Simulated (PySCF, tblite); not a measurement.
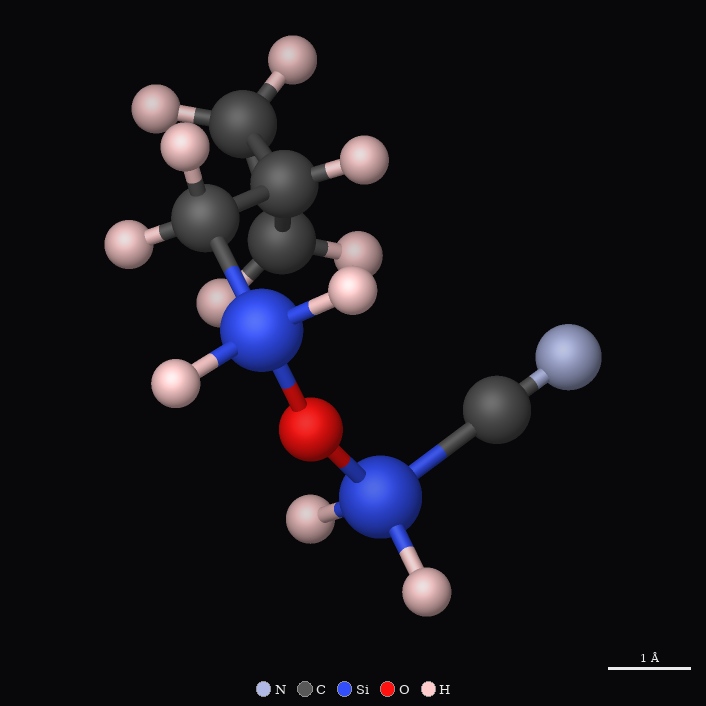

The geometry was computed by an optimisation with GFN2-xTB. A GFN2-xTB frequency run at this geometry shows a minimum.

> What is the molecular formula?

C5H11NOSi2, 20 atoms: 5 carbon, 11 hydrogen, 1 nitrogen, 1 oxygen and 2 silicon.

> Give the symmetry (Schoenflies symbol).

C1.

More results for the same structure follow; atom numbers are the same in all pictures, views and colours differ.

### Shape

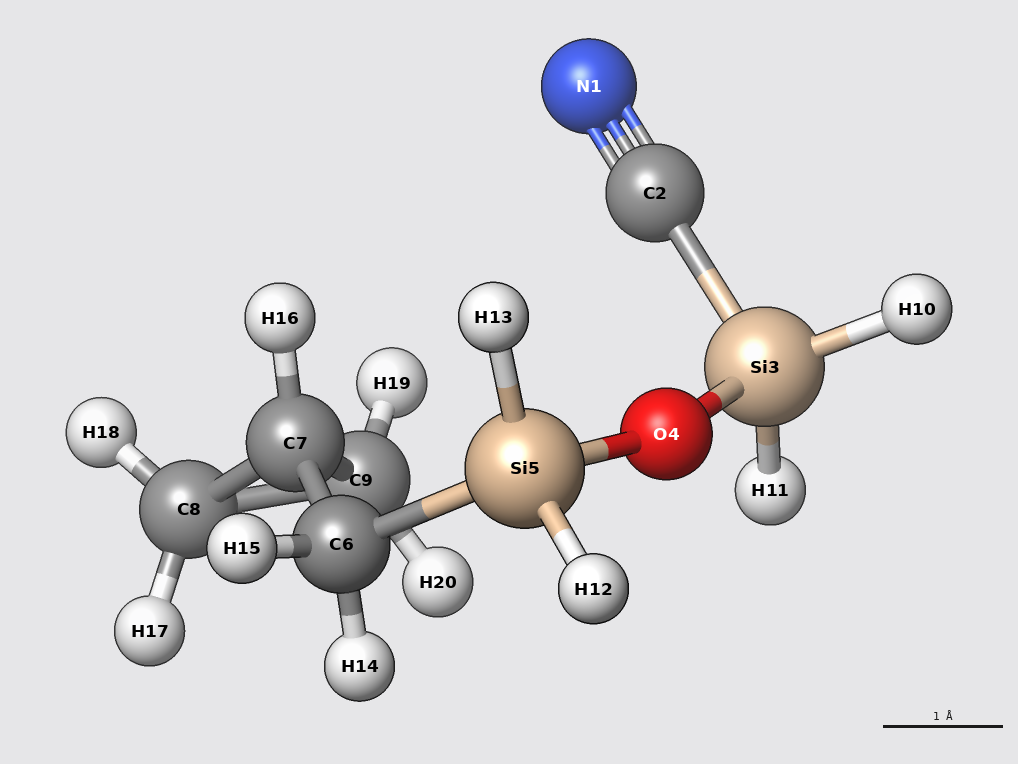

Numbered structure. A GFN2-xTB frequency run at this geometry shows a minimum.

List the bonds and their lengths. Leave out bonds to hydrogen.

```json
{"bond": "N1–C2", "length (Å)": "1.146", "order": "triple"}
{"bond": "C2–Si3", "length (Å)": "1.873", "order": "single"}
{"bond": "Si3–O4", "length (Å)": "1.611", "order": "single"}
{"bond": "O4–Si5", "length (Å)": "1.631", "order": "single"}
{"bond": "Si5–C6", "length (Å)": "1.903", "order": "single"}
{"bond": "C6–C7", "length (Å)": "1.512", "order": "single"}
{"bond": "C7–C8", "length (Å)": "1.500", "order": "single"}
{"bond": "C7–C9", "length (Å)": "1.497", "order": "single"}
{"bond": "C8–C9", "length (Å)": "1.500", "order": "single"}
```

### Electronic properties

A GFN2-xTB frequency run at this geometry shows a minimum. Method: PBE0/pcSseg-1, gas phase (PySCF 2.14.0).

> Give the HOMO energy (Kohn–Sham orbital) at this level.

−7.77 eV.

> Estimate the dipole moment.

3.08 D.

> Estimate the LUMO energy (Kohn–Sham orbital).

−0.83 eV.

### Ring current

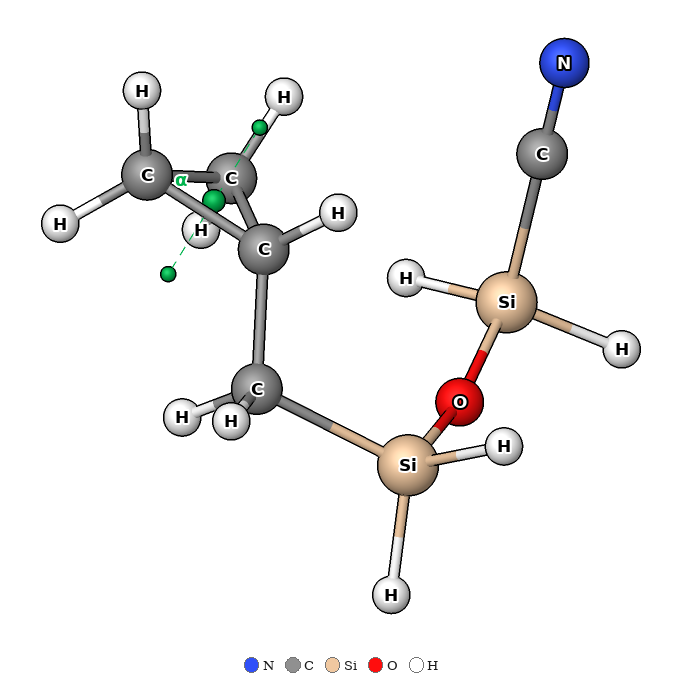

The small points mark where nucleus-independent chemical shifts (NICS) were computed: at the centre of each lettered ring and 1 Å above and below it. A GFN2-xTB frequency run at this geometry shows a minimum. Method: GIAO PBE0/pcSseg-1 NMR shielding, non-relativistic, gas phase (PySCF 2.14.0).

Give NICS(0), NICS(1) and the out-of-plane component NICS(1)zz for each ring (means of the two sides).

```json
{"ring": "α", "members": "C3", "NICS(0)": "−44.0", "NICS(1)": "−8.5", "NICS(1)zz": "−22.1"}
```

Values in ppm.

### NMR shielding

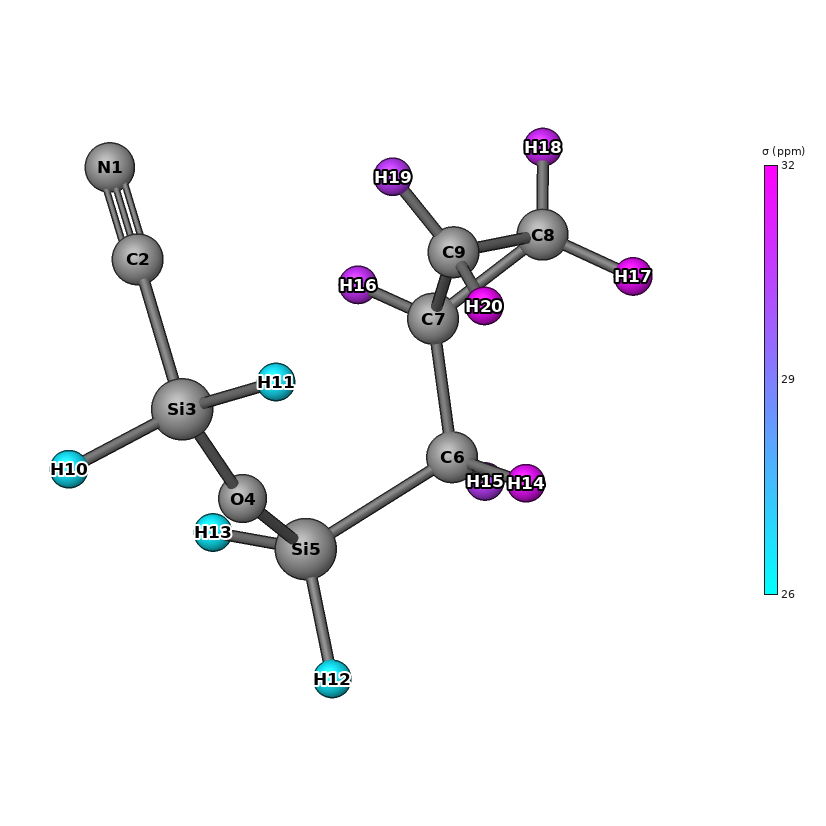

Atoms are coloured by their isotropic NMR shieldings (H only, the others grey). A GFN2-xTB frequency run at this geometry shows a minimum. Method: GIAO PBE0/pcSseg-1 NMR shielding, non-relativistic, gas phase (PySCF 2.14.0).

List the isotropic NMR shieldings of the H atoms.

| atom | σ (ppm) |
| --- | --- |
| H10 | 26.54 |
| H11 | 26.57 |
| H12 | 26.51 |
| H13 | 26.43 |
| H14 | 31.54 |
| H15 | 30.48 |
| H16 | 30.77 |
| H17 | 31.62 |
| H18 | 30.96 |
| H19 | 30.55 |
| H20 | 31.70 |

### Quadrupole coupling

A GFN2-xTB frequency run at this geometry shows a minimum. Electric field gradients from the ground-state density, PBE0/pcSseg-1 (PySCF 2.14.0), non-relativistic apart from any core potentials.

Give the largest field-gradient component, the quadrupole coupling constant and the asymmetry for 14N at N1 (Q = 20.44 mb), 17O at O4 (Q = −25.6 mb), 2H at H10 (Q = 2.86 mb), 2H at H11 (Q = 2.86 mb).

```tsv
atom	V_zz (a.u.)	e²qQ/h (MHz)	η
N1	−1.162	−5.58	0.05
O4	1.140	−6.86	0.11
H10	0.158	0.106	0.01
H11	0.159	0.107	0.01
```

The geometry is semi-empirical. Around Si such bond lengths and angles can be off by a tenth of an ångström or more and by several degrees, and values that hang on the shape move with them.

Wall times with 20 atoms in the input: PBE0/pcSseg-1 NMR shielding in PySCF, 1.8 min, on one thread of Intel Xeon at 2.5 GHz. Time covers all that its run computed. The hosts were shared with other jobs, which can slow a run.
